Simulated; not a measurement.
# Stack of 1T-CoClBr under alpha-Ga2S3 ferroelectric layer, shifted by a third of the diagonal in a perpendicular field, part 3 of 4

Wanted: the out-of-plane response of the stack of 1T-CoClBr under alpha-Ga2S3 ferroelectric layer, shifted by a third of the diagonal. A positive field points along +c.

Plane-wave DFT, PBE-D3(BJ), built-in PAW.

So far. Step 6 (Atoms held, field 0.1 V/Å): The dipole is 0.0217 e·Å, 0.0863 e·Å from its value without field, and the gap 0.133 eV.

## 7. Atoms held, field 0.2 V/Å

File input.yaml:

```yaml
crystal:
  lattice:
    - [3.5995484713, 0.0, 0.0]
    - [-1.7997742356, 3.1173004183, 0.0]
    - [0.0, 0.0, 30.3342997361]
  atoms:
    - { symbol: Br, position: [0.6666666667, 0.3333333333, 0.2966938442], spin: 0.19 }
    - { symbol: Co, position: [0.0, 0.0, 0.3458452146], spin: 2.46 }
    - { symbol: Cl, position: [0.3333333333, 0.6666666667, 0.388007395], spin: 0.16 }
    - { symbol: S, position: [0.3333333333, 0.6666666667, 0.5072423169] }
    - { symbol: Ga, position: [0.6666666667, 0.3333333333, 0.5420092679] }
    - { symbol: S, position: [0.6666666667, 0.3333333333, 0.6147816249] }
    - { symbol: Ga, position: [0.0, 0.0, 0.6652950414] }
    - { symbol: S, position: [0.3333333333, 0.6666666667, 0.7033061558] }
magnetization:
  spin_polarized: true
kpoints:
  mp_grid: { grid: [18, 18, 1] }
  band_path:
    path: [[0, 0, 0], [0.5, 0, 0], [0.33333333, 0.33333333, 0], [0, 0, 0]]
    npoints: 16
hamiltonian:
  xc: pbe
  dispersion: d3bj
scf:
  occupations: { method: fermi_dirac, width: 0.05 }
  convergence: { dr2_threshold: 1.0e-10 }
efield:
  axis: 3
  dipole_correction: true
  ramp_position: 0.9588
  ramp_width: 0.0775
  amplitude: 0.2
output:
  write_potential: true
  write_density: true
  volumetric_format: npy
```

The run is started by

```
> dft run input.yaml --threads 4 --pin off --max-ram 12288MiB --backend cpu --events-out ev --progress --plain --runs-dir out
```

Numbers of over 12 decimals in the logs are rounded to 6 here.

The program printed:

```text
[...]
Crystal: 8 atoms, lattice volume = 340.377 Å³
Basis set: ecut = 420 eV, 6545 PW (Γ)
Bands: 47, of which v1, the nominal top of the filled ones, is band 38 counted from 1 (37 counted from 0)
Symmetry: 6 space group operations
k-points: 37 of 324 (time reversal used)
[...]
Starting moments: Σ|m| = 2.81 μB on 3 of 8 sites
[...]
k-point 1 ↑: bands = [... 34 lower, -0.6297, -0.5546, -0.4645, -0.3966, -0.2371, 1.8917, 3.1590, 3.7518, ... 5 higher]
  k-point 2 ↑: bands = [... 34 lower, -0.8922, -0.8348, -0.6723, -0.5255, -0.1622, 2.2863, 3.4215, 4.0379, ... 5 higher]
  k-point 36 ↓: bands = [... 34 lower, -0.4348, -0.3512, -0.0367, 1.0954, 1.2775, 2.3947, 3.1697, 4.6022, ... 5 higher]
[key lines of the parts left out:]
SCF converged after 19 iterations
Magnetization: 2.9694 μB (38.9847 up, 36.0153 down)
Free energy (F): -19267.263789 eV
Fermi energy:    -0.091582 eV
Dipole field:    D = 0.057507 V/Å  (p = 0.108172 e·Å, saw-weighted, corrected)
```

It took 73 s on 4 threads of Arm Neoverse V2, shared host; peak memory 1.6 GiB.

The dipole is 0.108 e·Å, 0.173 e·Å from its value without field, and the gap 0.111 eV.

## 8. Atoms held, field 0.3 V/Å

Changes to input.yaml since step 7:

```diff
@@ -30,6 +30,8 @@
   dipole_correction: true
-  ramp_position: 0.9588
-  ramp_width: 0.0775
-  amplitude: 0.2
+  ramp_position: 0.9564
+  ramp_width: 0.0822
+  amplitude: 0.3
 output:
+  dos: { projected: true, e_range: [-6, 5] }
+  bader: true
   write_potential: true
@@ -37 +39,2 @@
   volumetric_format: npy
+  elf: true
```

The program printed:

```text
[...]
Crystal: 8 atoms, lattice volume = 340.377 Å³
Basis set: ecut = 420 eV, 6545 PW (Γ)
Bands: 47, of which v1, the nominal top of the filled ones, is band 38 counted from 1 (37 counted from 0)
Symmetry: 6 space group operations
k-points: 37 of 324 (time reversal used)
[...]
Starting moments: Σ|m| = 2.81 μB on 3 of 8 sites
[...]
0     Br     -0.4715     0.0030     0.2637
     1     Co      1.0071     0.0060     2.4890
     2     Cl     -0.5738     0.0030     0.2071
     3      S     -0.8020     0.0028     0.0026
     4     Ga      1.1912     0.0045     0.0003
     5      S     -0.8752     0.0013     0.0006
     6     Ga      1.2696     0.0014     0.0000
     7      S     -0.7455     0.0018     0.0003
  estimated error of the sums over rays = 4.9e-4 e
[key lines of the parts left out:]
SCF converged after 21 iterations
Magnetization: 2.9637 μB (38.9819 up, 36.0181 down)
Free energy (F): -19267.278939 eV
Fermi energy:    -0.088554 eV
Dipole field:    D = 0.103596 V/Å  (p = 0.194869 e·Å, saw-weighted, corrected)
```

Elapsed: 92 s, on 4 threads; peak memory 1.6 GiB.

The dipole is 0.195 e·Å, 0.259 e·Å from its value without field, and the gap 0.093 eV.

## 9. Response, atoms held

This step: plane-wave DFT, PBE-D3(BJ), built-in PAW; response to a field along the normal, atoms held.

The dipoles give the slope, and the difference of two potentials shows where the field is screened.

Numbers from this step:

- equivalent conductor thickness p/(ε₀AE): 13.90 Å
- distance between the outer atoms: 12.33 Å

Dipole of the cell against applied field:

| applied field (V/Å) | dipole of the cell (e·Å) |
| --- | --- |
| -0.050 | -0.108 |
| 0.000 | -0.0646 |
| 0.050 | -0.0215 |
| 0.100 | 0.0217 |
| 0.200 | 0.108 |
| 0.300 | 0.195 |

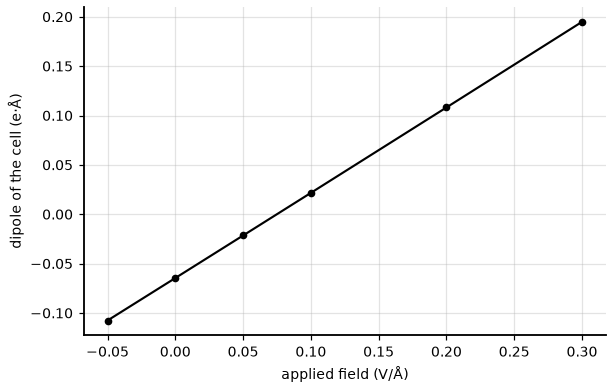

Dipole of the cell, plotted against applied field.

The total moment by applied field:

| applied field (V/Å) | total moment (μB) |
| --- | --- |
| -0.050 | 2.98 |
| 0.000 | 2.98 |
| 0.050 | 2.98 |
| 0.100 | 2.98 |
| 0.200 | 2.97 |
| 0.300 | 2.96 |

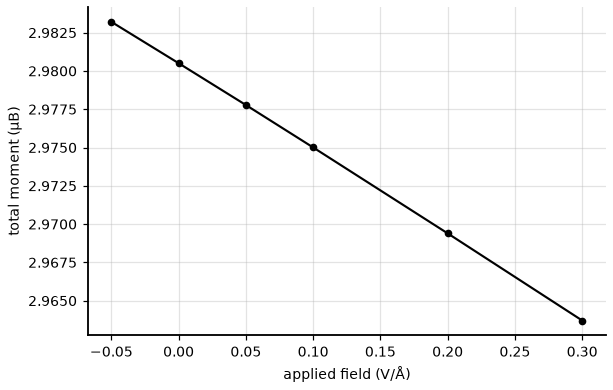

Total moment, plotted against applied field.

Local field over the applied field, running mean. From the potentials at -0.05 and 0.05 V/Å; running mean over 2.5 Å. Local field over applied field against z:

| z (Å) | local field over applied field |
| --- | --- |
| 6 | 0.975 |
| 8 | 0.509 |
| 10 | 0.0769 |
| 12 | 0.0324 |
| 14 | 0.0606 |
| 16 | 0.0102 |
| 18 | -8.4e-4 |
| 20 | 0.0481 |
| 22 | 0.396 |
| 24 | 0.951 |
| 26 | 1.000 |

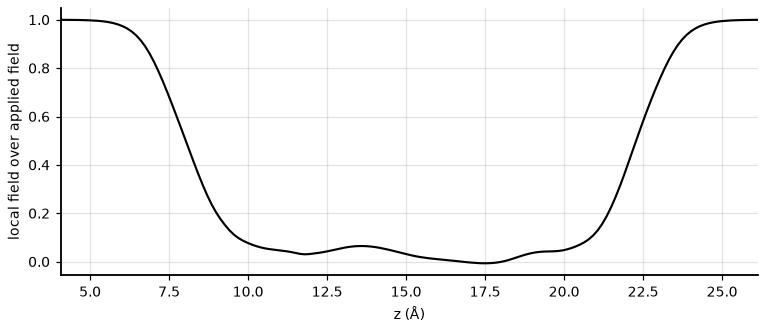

Local field over applied field against z.

The induced electron density oscillates, so the rows of the table below give means over windows of 1 Å about each position, cut where the curve ends. Its maxima inside the range that stand out by 2 % of the span (Å: e/Å³ per V/Å): 8.0: 0.00359, 10.5: 0.00204, 11.1: 5.5e-4, 14.5: 4.0e-4, 17.3: 2.9e-4, 20.4: 9.6e-4. Its minima: 10.1: -0.00120, 10.8: -1.9e-4, 12.6: -4.4e-4, 16.4: -1.3e-4, 19.1: -8.3e-4, 22.3: -0.00336.

Electrons, planar mean, per unit field. Table of induced electron density by z; means over each step:

| z (Å) | induced electron density (e/Å³ per V/Å) |
| --- | --- |
| 5 | 1.2e-5 |
| 6 | 1.4e-4 |
| 7 | 0.00107 |
| 8 | 0.00302 |
| 9 | 0.00100 |
| 10 | -2.2e-4 |
| 11 | 4.8e-4 |
| 12 | -1.8e-4 |
| 13 | -2.8e-4 |
| 14 | 2.2e-4 |
| 15 | 2.2e-4 |
| 16 | -2.3e-5 |
| 17 | 1.4e-4 |
| 18 | 6.2e-6 |
| 19 | -6.6e-4 |
| 20 | 5.8e-4 |
| 21 | -8.4e-4 |
| 22 | -0.00263 |
| 23 | -0.00174 |
| 24 | -2.8e-4 |
| 25 | -2.9e-5 |
| 26 | -3.3e-6 |

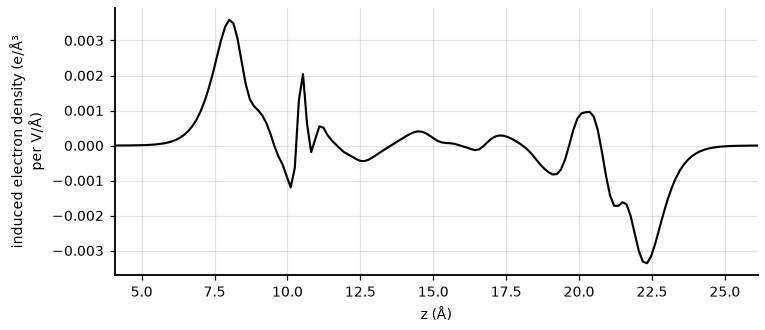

Induced electron density against z.

By hand: between -0.05 and 0.05 V/Å the dipole changes by 0.08609 e·Å, a slope of 0.8609 e·Å²/V. A perfect conductor of thickness t has p = ε₀AEt, so t = 180.95 × 0.8609 / 11.221 = 13.88 Å (e/ε₀ = 180.95 V·Å, A in Å²).

The induced dipole is that of a conductor 13.90 Å thick.

## 10. Field on, atoms free, field 0.1 V/Å

This step: plane-wave DFT, PBE-D3(BJ), built-in PAW.

Now the atoms may follow the field. A weak field makes forces of meV/Å to tens of meV/Å, so the force tolerance is set well below the usual one.

Changes to input.yaml since step 8:

```diff
@@ -17,6 +17,3 @@
 kpoints:
-  mp_grid: { grid: [18, 18, 1] }
-  band_path:
-    path: [[0, 0, 0], [0.5, 0, 0], [0.33333333, 0.33333333, 0], [0, 0, 0]]
-    npoints: 16
+  mp_grid: { grid: [12, 12, 1] }
 hamiltonian:
@@ -30,8 +27,9 @@
   dipole_correction: true
-  ramp_position: 0.9564
-  ramp_width: 0.0822
-  amplitude: 0.3
+  ramp_position: 0.9588
+  ramp_width: 0.0775
+  amplitude: 0.1
+relax:
+  f_tol: 0.001
+  max_steps: 60
 output:
-  dos: { projected: true, e_range: [-6, 5] }
-  bader: true
   write_potential: true
@@ -39,2 +37 @@
   volumetric_format: npy
-  elf: true
```

The program printed:

```text
[...]
Crystal: 8 atoms, lattice volume = 340.377 Å³
Basis set: ecut = 420 eV, 6545 PW (Γ), exchange–correlation on 50×50×432 points (8 copies of the dense FFT grid, shifted against one another)
Bands: 47, of which v1, the nominal top of the filled ones, is band 38 counted from 1 (37 counted from 0)
Symmetry: 6 space group operations
k-points: 19 of 144 (time reversal used)
[...]
Starting moments: Σ|m| = 2.81 μB on 3 of 8 sites
[...]
SCF iter   1: F=—  HF=-19266.487122 eV  |F-HF|=—  |Δ(HF+E_count)|=         —  Δρ=1.93e-2 (↑1.93e-2 ↓1.66e-2)  dr2=3.88e0  dr2_m=3.02e-1  M=2.999 μB ∫|m|=3.006 μB  β_m=1.00  ethr=3.10e-3  p=0.089 e·Å  D=4.75e-2 V/Å  ΔV_dip=-1.44 eV  dr2_dipole=2.41e-1  V_vac-E_F(+/−)=6.11/4.82 eV  ⟨swp⟩=10.1  Hψ=8866  notcnv=0  defer=12
[...]
SCF iter  21: F=-19267.257541 eV  HF=-19267.257541 eV  |F-HF|=1.31e-10  |Δ(HF+E_count)|=  7.35e-10  Δρ=3.67e-8 (↑1.73e-8 ↓3.67e-8)  dr2=1.39e-11  dr2_m=6.28e-13  M=2.975 μB ∫|m|=3.012 μB  ethr=1.00e-12  p=0.022 e·Å  D=1.19e-2 V/Å  ΔV_dip=-0.36 eV  dr2_dipole=5.01e-12  V_vac-E_F(+/−)=7.33/4.96 eV  ⟨swp⟩=5.1  Hψ=8581  notcnv=0
[...]
SCF 1 converged in 21 iterations: F = -19267.257541 eV  dr2 = 1.39e-11
[...]
relax step   1: F+E_penalty+E_count = -19267.25754112 eV  Δ(F+E_penalty+E_count) = +0.000e0 eV  max|allowed force component| = 1.727e-2 eV/Å  Δτ_max = 0.0000 Å  (21 SCF iters, accepted)
[...]
SCF iter  10: F=-19267.257573 eV  HF=-19267.257573 eV  |F-HF|=1.82e-11  |Δ(HF+E_count)|=  5.46e-10  Δρ=7.80e-8 (↑7.34e-8 ↓7.80e-8)  dr2=6.74e-11  dr2_m=1.09e-12  M=2.975 μB ∫|m|=3.012 μB  ethr=1.00e-12  p=0.023 e·Å  D=1.22e-2 V/Å  ΔV_dip=-0.37 eV  dr2_dipole=4.47e-14  V_vac-E_F(+/−)=7.33/4.96 eV  ⟨swp⟩=5.8  Hψ=9551  notcnv=0
[...]
SCF 2 converged in 10 iterations: F = -19267.257573 eV  dr2 = 6.74e-11
relax step   2: F+E_penalty+E_count = -19267.25757273 eV  Δ(F+E_penalty+E_count) = -3.162e-5 eV  max|allowed force component| = 7.854e-3 eV/Å  Δτ_max = 0.0029 Å  (10 SCF iters, accepted)
SCF iter   1: F=—  HF=-19267.257432 eV  |F-HF|=—  |Δ(HF+E_count)|=         —  Δρ=4.11e-5 (↑2.65e-5 ↓4.11e-5)  dr2=7.44e-6  dr2_m=1.69e-6  M=2.975 μB ∫|m|=3.012 μB  β_m=1.00  ethr=4.50e-8  p=0.023 e·Å  D=1.22e-2 V/Å  ΔV_dip=-0.37 eV  dr2_dipole=8.91e-7  V_vac-E_F(+/−)=7.33/4.96 eV  ⟨swp⟩=2.0  Hψ=3658  notcnv=0  defer=148
[...]
SCF iter  12: F=-19267.257580 eV  HF=-19267.257580 eV  |F-HF|=2.18e-11  |Δ(HF+E_count)|=  2.18e-11  Δρ=4.69e-8 (↑8.57e-9 ↓4.69e-8)  dr2=2.30e-11  dr2_m=1.80e-12  M=2.975 μB ∫|m|=3.012 μB  ethr=1.00e-12  p=0.023 e·Å  D=1.23e-2 V/Å  ΔV_dip=-0.37 eV  dr2_dipole=7.37e-12  V_vac-E_F(+/−)=7.32/4.96 eV  ⟨swp⟩=4.9  Hψ=8324  notcnv=0
[...]
SCF 3 converged in 12 iterations: F = -19267.257580 eV  dr2 = 2.30e-11
relax step   3: F+E_penalty+E_count = -19267.25758009 eV  Δ(F+E_penalty+E_count) = -7.360e-6 eV  max|allowed force component| = 1.464e-3 eV/Å  Δτ_max = 0.0009 Å  (12 SCF iters, accepted)
SCF iter   1: F=—  HF=-19267.257422 eV  |F-HF|=—  |Δ(HF+E_count)|=         —  Δρ=9.29e-5 (↑5.53e-5 ↓9.29e-5)  dr2=7.54e-6  dr2_m=9.18e-6  M=2.975 μB ∫|m|=3.012 μB  β_m=1.00  ethr=3.01e-7  p=0.023 e·Å  D=1.23e-2 V/Å  ΔV_dip=-0.37 eV  dr2_dipole=1.99e-7  V_vac-E_F(+/−)=7.33/4.96 eV  ⟨swp⟩=2.0  Hψ=3225  notcnv=0  defer=147
[...]
SCF iter  10: F=-19267.257580 eV  HF=-19267.257580 eV  |F-HF|=6.55e-11  |Δ(HF+E_count)|=  1.24e-10  Δρ=6.56e-8 (↑2.16e-8 ↓6.56e-8)  dr2=4.99e-11  dr2_m=3.55e-12  M=2.975 μB ∫|m|=3.012 μB  ethr=1.00e-12  p=0.023 e·Å  D=1.23e-2 V/Å  ΔV_dip=-0.37 eV  dr2_dipole=1.61e-11  V_vac-E_F(+/−)=7.33/4.97 eV  ⟨swp⟩=5.6  Hψ=9329  notcnv=0
[...]
SCF 4 converged in 10 iterations: F = -19267.257580 eV  dr2 = 4.99e-11
relax step   4: F+E_penalty+E_count = -19267.25758032 eV  Δ(F+E_penalty+E_count) = -2.284e-7 eV  max|allowed force component| = 7.570e-4 eV/Å  Δτ_max = 0.0012 Å  (10 SCF iters, accepted)
[...]
the band table was solved once a step of the walk had ended and its energy, with any forces and stress, was formed, with the checks that follow a solve (10118 applications of the Hamiltonian). They found nothing against the state; the energy, forces and stress were not computed again (output.eigenvalues in the input reference)
[...]
SCF converged after 10 iterations
Stability not checked: this state was not tested for a lower state beside it, because the mixer in use, unlike msr1, does not test its closes by its own steps (another_mixer; see scf.mixing.algorithm and scf.lower_state_search)
Magnetization: 2.9750 μB (38.9875 up, 36.0125 down)
Absolute magnetization: 3.0112 μB (∫|ρ↑−ρ↓|, with the PAW one-centre terms)
[...]
Per-site moments (μB) at R_I (Å): [(0.188574, 1.055666), (2.454859, 1.006054), (0.161359, 1.006054), (0.00123952, 0.961401), (0.000108811, 0.910539), (0.00035319, 0.910539), (1.6342955786209998e-5, 0.980127), (0.000189121, 0.980127)]
Free energy (F): -19267.257580 eV
[...]
Internal energy: -19267.247112 eV  (E = F + TS)
E sigma→0 (E₀):  -19267.252346 eV
Entropy (-TS):   -0.010469 eV (-1.309 meV/atom)
Fermi energy:    -0.087474 eV
Dipole field:    D = 0.012322 V/Å  (p = 0.023178 e·Å, saw-weighted, corrected)
Work function:   not extracted (applied field tilts the vacuum); planar V_es + V_field profile in the machine report
[...]
--- Forces (eV/Å), atoms counted from 1 ---
  atom   1  Br     0.00000000     0.00000000     0.00075704
  atom   2  Co     0.00000000    -0.00000000    -0.00030608
  atom   3  Cl     0.00000000     0.00000000    -0.00063883
  atom   4  S     -0.00000000     0.00000000     0.00030625
  atom   5  Ga     0.00000000     0.00000000     0.00035380
  atom   6  S      0.00000000     0.00000000    -0.00047209
  atom   7  Ga     0.00000000    -0.00000000    -0.00038305
  atom   8  S      0.00000000     0.00000000     0.00038308
  max |Σ_I F_I| component: 1.12e-7 eV/Å
--- Band table (eV; the first three rows and the last of 38) ---
  k-point 0 ↑: bands = [... 34 lower, -0.4774, -0.4223, -0.4223, -0.3636, -0.3636, 1.6838, 2.9703, 3.6923, ... 5 higher]
  k-point 1 ↑: bands = [... 34 lower, -0.7759, -0.6640, -0.5363, -0.4731, -0.2122, 2.0685, 3.2767, 3.9407, ... 5 higher]
  k-point 2 ↑: bands = [... 34 lower, -1.1995, -1.1161, -0.9540, -0.5793, -0.1709, 2.5525, 3.3791, 4.2021, ... 5 higher]
  k-point 18 ↓: bands = [... 34 lower, -0.4266, -0.3419, -0.0228, 1.1037, 1.2873, 2.3729, 3.1548, 4.5839, ... 5 higher]
--- Relaxed structure (4 steps of the walk, 4 accepted, 0 SCFs on fresh bases) ---
  F+E_penalty+E_count = -19267.25758032 eV   max|allowed force component| = 7.570e-4 eV/Å
  atoms:
    - { symbol: Br, position: [0.666667, 0.333333, 0.296624] }
    - { symbol: Co, position: [0, 0, 0.345858] }
    - { symbol: Cl, position: [0.333333, 0.666667, 0.387939] }
    - { symbol: S, position: [0.333333, 0.666667, 0.507234] }
    - { symbol: Ga, position: [0.666667, 0.333333, 0.542014] }
    - { symbol: S, position: [0.666667, 0.333333, 0.614782] }
    - { symbol: Ga, position: [0, 0, 0.665379] }
    - { symbol: S, position: [0.333333, 0.666667, 0.703351] }
```

Elapsed: 68 s, on 4 threads; peak memory 1 GiB.

Hardly anything moved in the relaxation; the energy changed by under 0.2 meV an atom.

This step gave:

- energy at zero smearing: -19267.2523 eV
- total moment: 2.975 μB
- site moments: 0.1886, 2.455, 0.1614, 0.001240, 1.09e-4, 3.53e-4, 1.63e-5, 1.89e-4 μB
- dipole along the normal: 0.02318 e·Å

The relaxation took 4 steps and lowered the energy by 3.9e-5 eV; the largest force on the free atoms ends at 7.6e-4 eV/Å.

The dipole is 0.0232 e·Å, 0.0878 e·Å from its value without field, and the gap on the mesh 0.148 eV.

## 11. Field on, atoms free, field -0.1 V/Å

The opposite sign, again from the field-free geometry; the difference of the two cancels what relaxes without a field.

Changes to input.yaml since step 10:

```diff
@@ -29,3 +29,3 @@
   ramp_width: 0.0775
-  amplitude: 0.1
+  amplitude: -0.1
 relax:
```

The program printed:

```text
[...]
Crystal: 8 atoms, lattice volume = 340.377 Å³
Basis set: ecut = 420 eV, 6545 PW (Γ), exchange–correlation on 50×50×432 points (8 copies of the dense FFT grid, shifted against one another)
Bands: 47, of which v1, the nominal top of the filled ones, is band 38 counted from 1 (37 counted from 0)
Symmetry: 6 space group operations
[...]
- { symbol: Co, position: [0, 0, 0.345788] }
    - { symbol: Cl, position: [0.333333, 0.666667, 0.388031] }
    - { symbol: S, position: [0.333333, 0.666667, 0.507278] }
    - { symbol: Ga, position: [0.666667, 0.333333, 0.542034] }
    - { symbol: S, position: [0.666667, 0.333333, 0.614810] }
    - { symbol: Ga, position: [0, 0, 0.665240] }
    - { symbol: S, position: [0.333333, 0.666667, 0.703288] }
[key lines of the parts left out:]
SCF converged after 9 iterations
Magnetization: 2.9853 μB (38.9926 up, 36.0074 down)
Free energy (F): -19267.270343 eV
Fermi energy:    -0.092656 eV
Dipole field:    D = -0.080062 V/Å  (p = -0.150600 e·Å, saw-weighted, corrected)
```

Run time: 81 s. Hardware: 4 threads; peak memory 1 GiB; 5.3 min of CPU time.

No atom moved by 0.005 Å in the relaxation.

This step gave:

```yaml
energy_at_zero_smearing: -19267.2663 eV
total_moment: 2.985 μB
site_moments: 0.1922, 2.461, 0.1616, 0.001219, 1.11e-4, 3.28e-4, 1.73e-5, 1.68e-4 μB
dipole_along_the_normal: -0.1506 e·Å
```

The relaxation took 5 steps and lowered the energy by 3.8e-5 eV; the largest force on the free atoms ends at 4.7e-4 eV/Å.

The dipole is -0.151 e·Å, -0.0860 e·Å from its value without field, and the gap on the mesh 0.199 eV.

(Part 3 of 4 ends here.)

[Logs are printed without paths, hosts, clocks, repeated set-up lines and the standing remarks that a program may print on its own settings, such as how far it seeks lower states.]

[Hosts, paths, dates, database ids (printed as entryN), source tags and the programs' standing remarks are cut or masked in the printed files.]

[Maps of the electrostatic potential energy from the program leave out the sawtooth potential of an applied field or a dipole correction, so their vacuum need not be flat; planar profiles and work functions include it.]
